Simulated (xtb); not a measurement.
## Run report: C3H9Ge (charge +1), calculation of the molecule and its ions

System: C3H9Ge, charge +1.
Method: GFN1-xTB (xtb 6.7.1).

The geometry was optimised with GFN1-xTB.

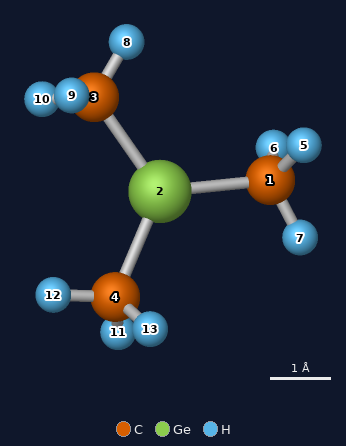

Figure 1. The input geometry (ball-and-stick view, seen at a tilt; atoms are numbered from 1 in the order of the input). Sticks mark near contacts.

## The input (coord)
```
$coord
     -0.122624328227      2.878733189210     -2.283677329827  c
      0.001152732936     -0.000226767135     -0.000396842486  ge
      1.309466820798      0.413490973329      3.410464326157  c
     -1.185840937725     -3.292413135152     -1.127127147033  c
      1.779914139524      3.637571611815     -2.581233605410  h
     -1.253871078212      4.402551644324     -1.458263855851  h
     -0.924189458509      2.396361698638     -4.123968219032  h
      1.923004201680      2.346850874173      3.794494469204  h
      2.915204903415     -0.854496359033      3.722042369585  h
     -0.137420883783     -0.098492525615      4.799072877055  h
     -3.182090923996     -3.187117595488     -1.663847160949  h
     -0.979445050394     -4.747615634681      0.322576249474  h
     -0.143222342985     -3.895216871646     -2.810136130886  h
$end
```

Launch command:
```bash
xtb coord --acc 10 --vipea -c 1 --gfn 1 > run.log
```

## Output
```
* xtb version 6.7.1
   ID    Z sym.   atoms
    1    6 c      1, 3, 4
    2   32 ge     2
    3    1 h      5-13

           -------------------------------------------------
          |                Calculation Setup                |
           -------------------------------------------------

          program call               : xtb coord --acc 10 --vipea -c 1 --gfn 1
          coordinate file            : coord
          omp threads                :                     1

           -------------------------------------------------
          |                 G F N 1 - x T B                 |
           -------------------------------------------------

      * Hamiltonian:
        H0-scaling (s, p, d)           1.850000    2.250000    2.000000
        zeta-weighting                 0.000000
      * Dispersion:
        s8                             2.400000
        a1                             0.630000
        a2                             5.000000
        s9                             0.000000
      * Repulsion:
        kExp                           1.500000
        rExp                           1.000000
      * Coulomb:
        alpha                          2.000000
        third order                    atomic
        anisotropic                    false
      * Halogen bond correction:
        rad-scale                      1.300000
        damping                        0.440000

          ...................................................
          :                      SETUP                      :
          :.................................................:
          :  # basis functions                  40          :
          :  # atomic orbitals                  39          :
          :  # shells                           27          :
          :  # electrons                        24          :
          :  # halogen bonds                     0          :
          :  max. iterations                   250          :
          :  Hamiltonian                  GFN1-xTB          :
          :  restarted?                      false          :
          :  GBSA solvation                  false          :
          :  PC potential                    false          :
          :  electronic temp.          300.0000000     K    :
          :  accuracy                   10.0000000          :
          :  -> integral cutoff          0.2000000E+02      :
          :  -> integral neglect         0.1000000E-06      :
          :  -> SCF convergence          0.1000000E-04 Eh   :
          :  -> wf. convergence          0.2000000E-03 e    :
          :  Broyden damping             0.4000000          :
          :  net charge                          1          :
          :  unpaired electrons                  0          :
          ...................................................

 iter      E             dE          RMSdq      gap      omega  full diag
   1    -12.5229064 -0.125229E+02  0.718E+00    4.51       0.0  T
   2    -12.5101026  0.128038E-01  0.422E+00    4.07       1.0  T
   3    -12.0102861  0.499816E+00  0.330E+00    5.23       1.0  T
   4    -12.5412261 -0.530940E+00  0.406E-01    4.30       1.0  T
   5    -12.5451392 -0.391306E-02  0.144E-01    4.23       1.0  T
   6    -12.5453417 -0.202589E-03  0.176E-02    4.22       1.6  T
   7    -12.5453454 -0.361405E-05  0.602E-03    4.22       4.6  T
   8    -12.5453455 -0.150813E-06  0.287E-03    4.22       9.6  T
   9    -12.5453457 -0.188821E-06  0.392E-04    4.22      70.7  T
  10    -12.5453457 -0.412395E-08  0.800E-05    4.22     346.8  T

   *** convergence criteria satisfied after 10 iterations ***

         #    Occupation            Energy/Eh            Energy/eV
      -------------------------------------------------------------
         1        2.0000           -0.8400089             -22.8578
       ...           ...                  ...                  ...
         6        2.0000           -0.7062549             -19.2182
         7        2.0000           -0.7034083             -19.1407
         8        2.0000           -0.6998198             -19.0431
         9        2.0000           -0.6998179             -19.0430
        10        2.0000           -0.6942475             -18.8914
        11        2.0000           -0.6355909             -17.2953
        12        2.0000           -0.6355908             -17.2953 (HOMO)
        13                         -0.4804719             -13.0743 (LUMO)
        14                         -0.4033871             -10.9767
        15                         -0.3631476              -9.8817
        16                         -0.3631460              -9.8817
        17                         -0.3262349              -8.8773
       ...                                ...                  ...
        39                          0.3268444               8.8939
      -------------------------------------------------------------
                  HL-Gap            0.1551188 Eh            4.2210 eV
             Fermi-level           -0.5580314 Eh          -15.1848 eV

 SCC (total)                   0 d,  0 h,  0 min,  0.018 sec
 SCC setup                      ...        0 min,  0.000 sec (  0.742%)
 Dispersion                     ...        0 min,  0.000 sec (  0.330%)
 classical contributions        ...        0 min,  0.000 sec (  0.383%)
 integral evaluation            ...        0 min,  0.004 sec ( 24.083%)
 iterations                     ...        0 min,  0.005 sec ( 26.670%)
 molecular gradient             ...        0 min,  0.008 sec ( 46.288%)
 printout                       ...        0 min,  0.000 sec (  1.405%)

         :::::::::::::::::::::::::::::::::::::::::::::::::::::
         ::                     SUMMARY                     ::
         :::::::::::::::::::::::::::::::::::::::::::::::::::::
         :: total energy             -12.378396395166 Eh    ::
         :: gradient norm              0.000016029673 Eh/a0 ::
         :: HOMO-LUMO gap              4.220998740922 eV    ::
         ::.................................................::
         :: SCC energy               -12.545345706667 Eh    ::
         :: -> electrostatic           0.097998934958 Eh    ::
         :: repulsion energy           0.170814963237 Eh    ::
         :: dispersion energy         -0.003865651736 Eh    ::
         :: halogen bond corr.         0.000000000000 Eh    ::
         :: add. restraining           0.000000000000 Eh    ::
         :: total charge               1.000000000000 e     ::
         :::::::::::::::::::::::::::::::::::::::::::::::::::::

           -------------------------------------------------
          |        vertical delta SCC IP calculation        |
           -------------------------------------------------

 iter      E             dE          RMSdq      gap      omega  full diag
   1    -11.7972033 -0.117972E+02  0.125E+00    4.22       0.0  T
   2    -11.7973401 -0.136772E-03  0.951E-01    4.19       1.0  T
   3    -11.7780009  0.193392E-01  0.863E-01    4.65       1.0  T
   4    -11.8092442 -0.312434E-01  0.376E-01    4.35       1.0  T
   5    -11.8104862 -0.124200E-02  0.350E-02    4.37       1.0  T
   6    -11.8104296  0.565810E-04  0.618E-02    4.38       1.0  T
   7    -11.8105099 -0.802407E-04  0.122E-02    4.38       2.3  T
   8    -11.8105138 -0.391219E-05  0.604E-04    4.39      45.9  T
   9    -11.8105138  0.172046E-07  0.112E-03    4.39      24.8  T
     SCC iter.                  ...        0 min,  0.004 sec
     gradient                   ...        0 min,  0.008 sec
------------------------------------------------------------------------
empirical IP shift (eV):    4.8455
delta SCC IP (eV):   15.1503
------------------------------------------------------------------------
           -------------------------------------------------
          |        vertical delta SCC EA calculation        |
           -------------------------------------------------

 iter      E             dE          RMSdq      gap      omega  full diag
   1    -12.8723323 -0.128723E+02  0.337E+00    1.76       0.0  T
   2    -12.8167684  0.555639E-01  0.240E+00    1.75       1.0  T
   3    -12.8671134 -0.503450E-01  0.194E+00    1.67       1.0  T
   4    -12.9178784 -0.507649E-01  0.888E-01    1.93       1.0  T
   5    -12.9248462 -0.696785E-02  0.129E-01    2.10       1.0  T
   6    -12.9251919 -0.345643E-03  0.439E-02    2.08       1.0  T
   7    -12.9252215 -0.295904E-04  0.119E-02    2.06       2.3  T
   8    -12.9252218 -0.331483E-06  0.306E-03    2.06       9.1  T
   9    -12.9252218 -0.151712E-08  0.114E-03    2.06      24.2  T
  10    -12.9252218 -0.202940E-07  0.378E-04    2.06      73.3  T
     SCC iter.                  ...        0 min,  0.004 sec
     gradient                   ...        0 min,  0.009 sec
------------------------------------------------------------------------
empirical EA shift (eV):    4.8455
delta SCC EA (eV):    5.4915
------------------------------------------------------------------------
           -------------------------------------------------
          |                Property Printout                |
           -------------------------------------------------

    * Orbital Energies and Occupations

         #    Occupation            Energy/Eh            Energy/eV
      -------------------------------------------------------------
         1        2.0000           -0.6506558             -17.7052
         2        2.0000           -0.6270571             -17.0631
         3        2.0000           -0.6270564             -17.0631
         4        2.0000           -0.5845400             -15.9061
         5        2.0000           -0.5298741             -14.4186
         6        2.0000           -0.5298723             -14.4186
         7        2.0000           -0.5271685             -14.3450
         8        2.0000           -0.5232852             -14.2393
         9        2.0000           -0.5232837             -14.2393
        10        2.0000           -0.5199088             -14.1474
        11        2.0000           -0.4521213             -12.3028
        12        2.0000           -0.4521212             -12.3028
        13        1.0000           -0.2897675              -7.8850 (HOMO)
        14                         -0.2138890              -5.8202 (LUMO)
        15                         -0.1686492              -4.5892
        16                         -0.1686442              -4.5890
        17                         -0.1392084              -3.7881
        18                         -0.1383710              -3.7653
        19                         -0.1383698              -3.7652
        20                         -0.1351014              -3.6763
        21                         -0.1350999              -3.6763
        22                         -0.0613234              -1.6687
        23                         -0.0592110              -1.6112
        24                         -0.0372605              -1.0139
       ...                                ...                  ...
        39                          0.5077170              13.8157
      -------------------------------------------------------------
                  HL-Gap            0.0758785 Eh            2.0648 eV
             Fermi-level           -0.3113863 Eh           -8.4733 eV

  Mulliken/CM5 charges         n(s)   n(p)   n(d)
     1c    -0.11657 -0.24759   1.041  3.075  0.000
     2ge   -0.08655 -0.16324   1.463  2.319  0.304
     3c    -0.11657 -0.24759   1.041  3.075  0.000
     4c    -0.11657 -0.24759   1.041  3.075  0.000
     5h     0.04687  0.09906   0.953  0.000  0.000
     6h     0.04706  0.09924   0.953  0.000  0.000
     7h     0.05149  0.10370   0.949  0.000  0.000
     8h     0.05149  0.10371   0.949  0.000  0.000
     9h     0.04701  0.09920   0.953  0.000  0.000
    10h     0.04692  0.09910   0.953  0.000  0.000
    11h     0.04687  0.09905   0.953  0.000  0.000
    12h     0.05149  0.10370   0.949  0.000  0.000
    13h     0.04706  0.09925   0.953  0.000  0.000

Wiberg/Mayer (AO) data.
largest (>0.10) Wiberg bond orders for each atom

 ---------------------------------------------------------------------------
     #   Z sym  total        # sym  WBO       # sym  WBO       # sym  WBO
 ---------------------------------------------------------------------------
     1   6 c    3.991 --     2 ge   0.969     7 h    0.958     6 h    0.952
                             5 h    0.951
     2  32 ge   3.297 --     4 c    0.969     3 c    0.969     1 c    0.969
     3   6 c    3.991 --     2 ge   0.969     8 h    0.958     9 h    0.952
                            10 h    0.951
     4   6 c    3.991 --     2 ge   0.969    12 h    0.958    13 h    0.952
                            11 h    0.951
     5   1 h    1.011 --     1 c    0.951
     6   1 h    1.011 --     1 c    0.952
     7   1 h    0.999 --     1 c    0.958
     8   1 h    0.999 --     3 c    0.958
     9   1 h    1.011 --     3 c    0.952
    10   1 h    1.011 --     3 c    0.951
    11   1 h    1.011 --     4 c    0.951
    12   1 h    0.999 --     4 c    0.958
    13   1 h    1.011 --     4 c    0.952
 ---------------------------------------------------------------------------

Topologies differ in total number of bonds
Writing topology from bond orders to xtbtopo.mol

 dipole moment from electron density (au)
     X       Y       Z
  -0.0029   0.0006   0.0011  total (Debye):    0.008

           -------------------------------------------------
          | TOTAL ENERGY              -12.758272516126 Eh   |
          | GRADIENT NORM               0.021740935287 Eh/α |
          | HOMO-LUMO GAP               2.064757726943 eV   |
           -------------------------------------------------

------------------------------------------------------------------------
------------------------------------------------------------------------
 total:
 *  cpu-time:     0 d,  0 h,  0 min,  0.063 sec
 * ratio c/w:     0.981 speedup
 SCF:
 *  cpu-time:     0 d,  0 h,  0 min,  0.052 sec
 * ratio c/w:     0.981 speedup
```

## Standard error
```
normal termination of xtb
```

## Summary

| quantity | value |
| --- | --- |
| outcome | converged |
| electrons treated | 24 |
| total energy | −12.378396 hartree |
| dispersion energy | −0.003866 hartree |
| basis functions | 40 |
| hardware | 1 thread of Intel Xeon @ 2.70GHz, 189 GiB of memory available, shared host |
| peak memory | 0.071 GiB |

## Notes

Settings chosen away from the usual ones: method = gfn1-xtb; task = vipea; x = {"accuracy": 10}; geo = {"prev": "A"}. These settings are looser than, or depart from, a standard set-up, so the numbers are not reference values for this system.
